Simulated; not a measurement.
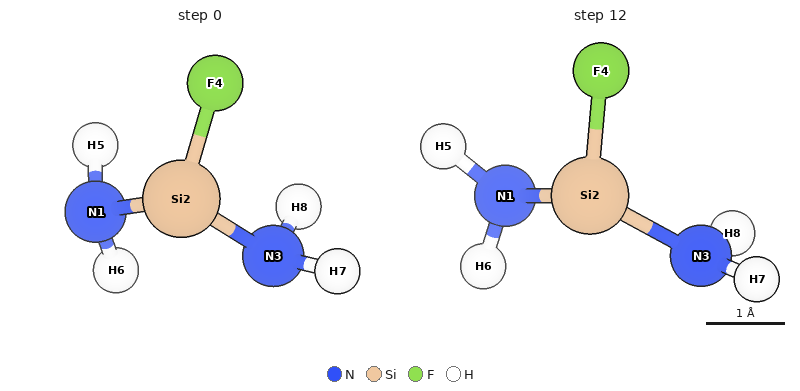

The structure of SiN2H4F (multiplicity 2) (coarse preliminary run) before (left) and after (right) a relaxation, at one scale.

A ball-and-stick model, seen at a tilt.

The start comes from a force field.

These are results of UKS PBE-D4/def2-SVP, not measurements. Settings: force threshold 0.03 eV/Å; at most 200 steps.

Describe what moved and what it gained.

Answer. The energy falls by 1.730 eV in 9 accepted moves (12 points after the start). The largest force component goes from 6.4 to 0.0049 eV/Å. The line search rejected the trial steps at points 5, 8, 11 of the run, counted from 0. H5 moves most after the best rigid fit: 0.72 Å. Largest moves by element: H 0.72 Å, N 0.44 Å, F 0.28 Å, Si 0.22 Å. Near-neighbour distances that change, for instance: N1–Si2 1.623 → 1.745 Å, Si2–F4 1.557 → 1.658 Å, N3–H8 0.951 → 1.026 Å, Si2–N3 1.682 → 1.731 Å. Bond angles that change, for instance: N1–Si2–N3 92.0° → 105.0°, Si2–N3–H7 107.3° → 120.2°, N3–Si2–F4 103.5° → 116.0°.

Run time: the run behind this (8 atoms in its input) took 20 s (wall time) on 4 threads (processor not recorded). The program was a development build.
